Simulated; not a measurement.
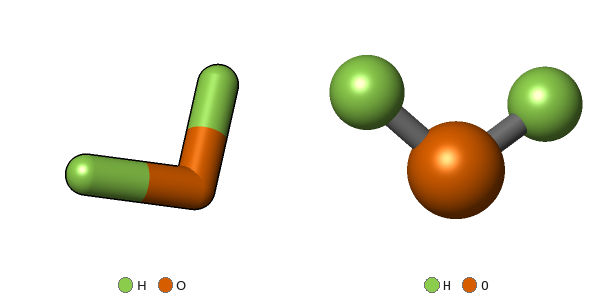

Source: calculation with the program.

The same structure drawn twice, from different directions.

Which formula does it have?

Answer. H2O, 3 atoms: 2 hydrogen and 1 oxygen.

What is the point group of this geometry?

Answer. C2v.

Count the bonded pairs by element.

Answer. 2 O–H. Sticks follow a distance rule.

Run time: the PBE0-D4/def2-TZVP relaxation behind this (3 atoms in its input) took 0.5 s of wall time on 8 threads of Arm Neoverse V1. The host was shared, so the time is rough. The program was a development build.
